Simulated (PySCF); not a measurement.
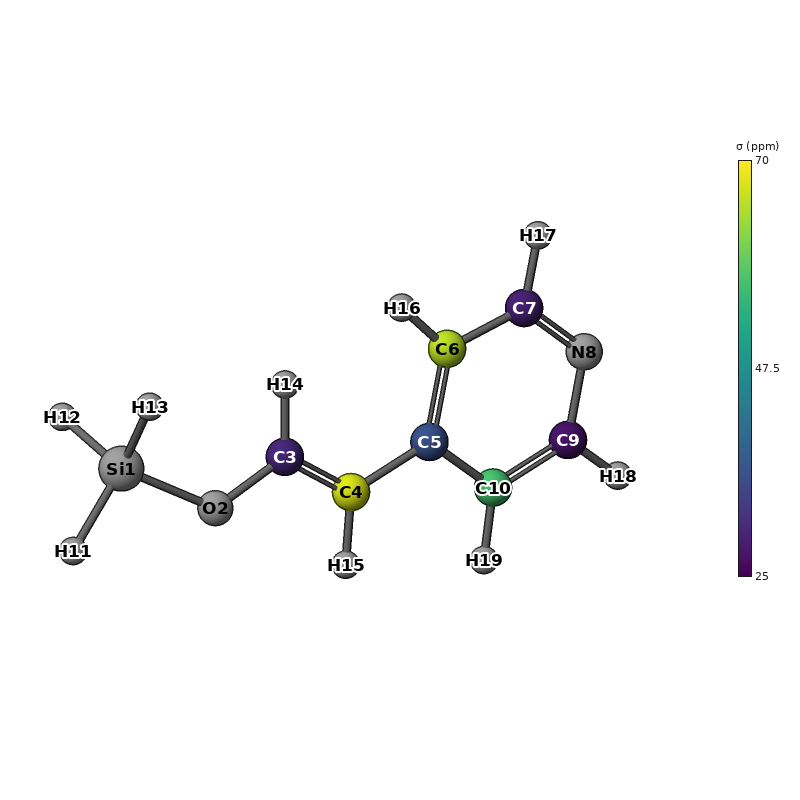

Atoms are coloured by their isotropic NMR shieldings (C only, the others grey). The computed structure is the end point of a PBE0-D3(BJ)/def2-SVP optimisation. No frequency run is at hand to confirm it as a minimum. Properties computed with GIAO PBE0/pcSseg-1 NMR shielding, non-relativistic, IEF-PCM cyclohexane (PySCF 2.14.0).

Which C atom is the most shielded (lowest chemical shift)?

C4 (67.3 ppm).

Which C atom is the least shielded (highest chemical shift)?

C9 (27.7 ppm).

How wide is the range of C shifts?

39.6 ppm.

List the isotropic NMR shieldings of the C atoms.

| atom | σ (ppm) |
| --- | --- |
| C3 | 30.1 |
| C4 | 67.3 |
| C5 | 36.5 |
| C6 | 65.4 |
| C7 | 29.2 |
| C9 | 27.7 |
| C10 | 56.9 |

The PBE0/pcSseg-1 NMR shielding run behind this (19 atoms in its input) took 57 s (wall time) on one thread of Arm Neoverse V1, with a peak memory of 1.2 GiB. The host was shared with other jobs.
